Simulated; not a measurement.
# Neighbours in BaZrSe₃, shell by shell

BaZrSe₃ (space group R3̄c, No. 167), a = 7.413 Å and c = 17.426 Å. Cell and atoms were relaxed with PBEsol.

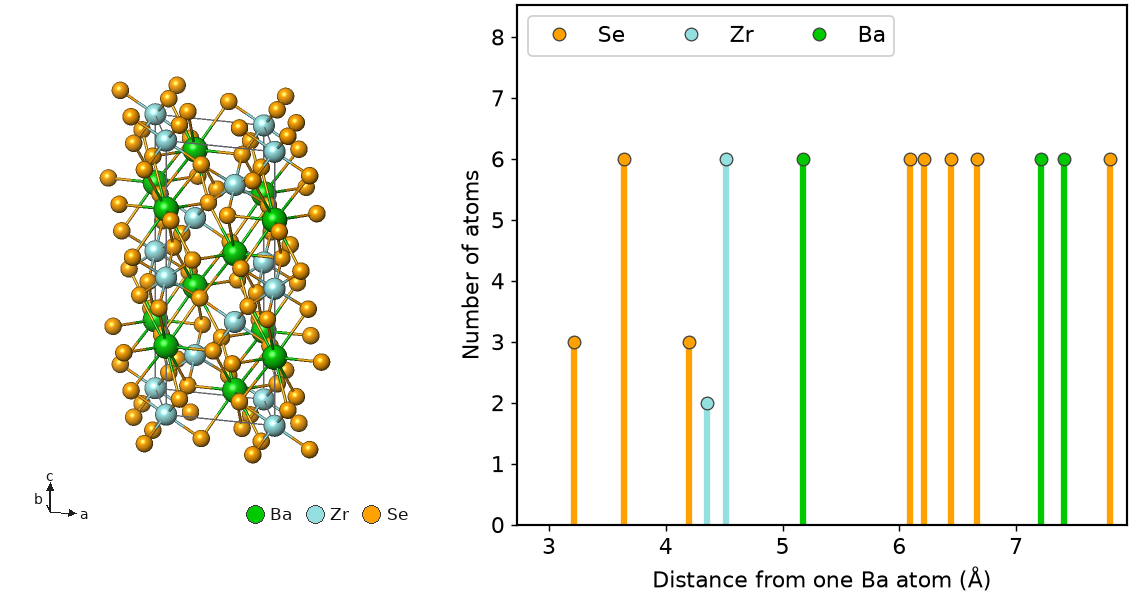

Counting outward from one Ba, the atoms come in shells: 3 Se at 3.21 Å, 6 Se at 3.64 Å, 3 Se at 4.20 Å and 2 Zr at 4.36 Å. A pair distribution function has its peaks at these distances, each broadened by the atoms' motion. The nearest other Ba atoms lie 5.17 Å away, 1.61 times as far as the first shell.

| distance (Å) | element | atoms |
| --- | --- | --- |
| 3.211 | Se | 3 |
| 3.641 | Se | 6 |
| 4.202 | Se | 3 |
| 4.356 | Zr | 2 |
| 4.520 | Zr | 6 |
| 5.172 | Ba | 6 |
| 6.088 | Se | 6 |
| 6.210 | Se | 6 |
| 6.439 | Se | 6 |
| 6.664 | Se | 6 |
| 7.215 | Ba | 6 |
| 7.413 | Ba | 6 |
| 7.802 | Se | 6 |

The structure was constructed for the calculation and doesn't come from an experiment.

Measured cost: 2.2 min on 4 threads of Arm Neoverse V2, shared host (cell relaxation, PBEsol, BaZrSe3, 10 atoms, k-mesh 8×8×8, cutoff 420 eV).
